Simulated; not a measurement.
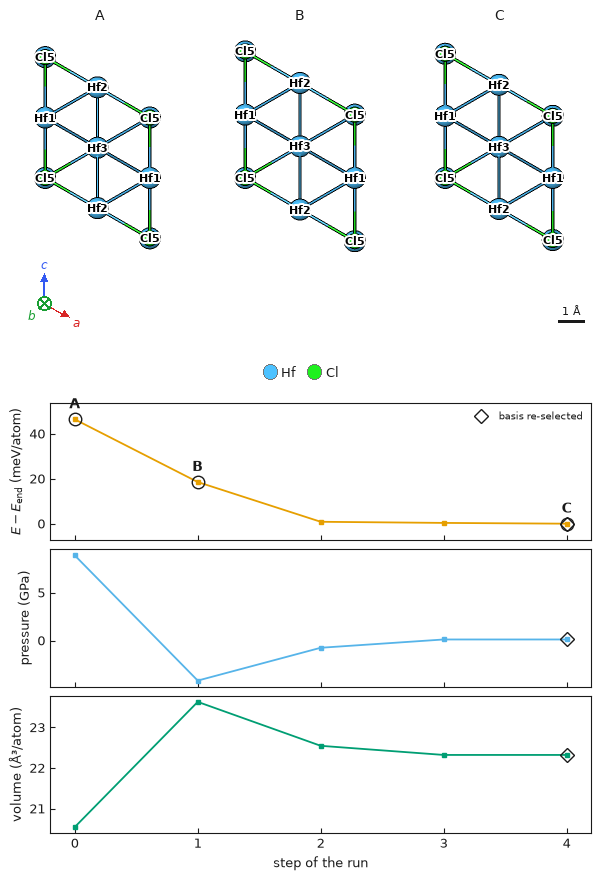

Frames of a relaxation of a crystal of Hf4Cl (a generated structure, set up in Im-3m) (coarse preliminary run), marked on the history of the run. Style: ball-and-stick. Shown: the cell of the calculation, along the b axis.

The calculation used DFT PBE, scalar-relativistic, plane waves, PAW. Settings: plane-wave cutoff 420 eV; k-point mesh 4 × 4 × 4; occupations gaussian; smearing width 0.1 eV; no spin polarisation; cell and atoms relaxed; force threshold 0.04 eV/Å; at most 70 steps.

### Describe the path.

The atoms keep their places relative to the cell (all moves are under 0.005 Å). Cell: a = b = c 5.110 → 5.253 Å (+2.8 %). Volume +8.6 %. Some distances before and after: Hf–Hf 2.950 → 3.033 Å, Cl–Hf 2.555 → 2.627 Å. The space group stays Im-3m (No. 229). Over 3 accepted moves (4 points after the start) the energy falls by 46.4 meV per atom. All forces vanish by symmetry, so only the cell relaxes. Pressure: 8.89 GPa at the start and 0.11 GPa at the end. At 1 point the geometry stayed and the basis and grid were re-selected for the new cell (energy shift of 0.3 meV per atom at most each time). Energy changes below include the shifts from bases selected anew. From step 0 to 1: volume +15.0 %, energy −27.9 meV per atom. From step 1 to 4: volume −5.5 %, energy −18.5 meV per atom.

The PBE cell relaxation behind this (5 atoms in its input) took 38 s (wall time) on one thread of AMD EPYC 7571, with a peak memory of 0.47 GiB. Launch command: `dft run input.yaml --threads 1 --pin off --max-ram 2560MiB --backend cpu --events-out ev --progress --plain --runs-dir out`. The host was shared, and the program was a development build.
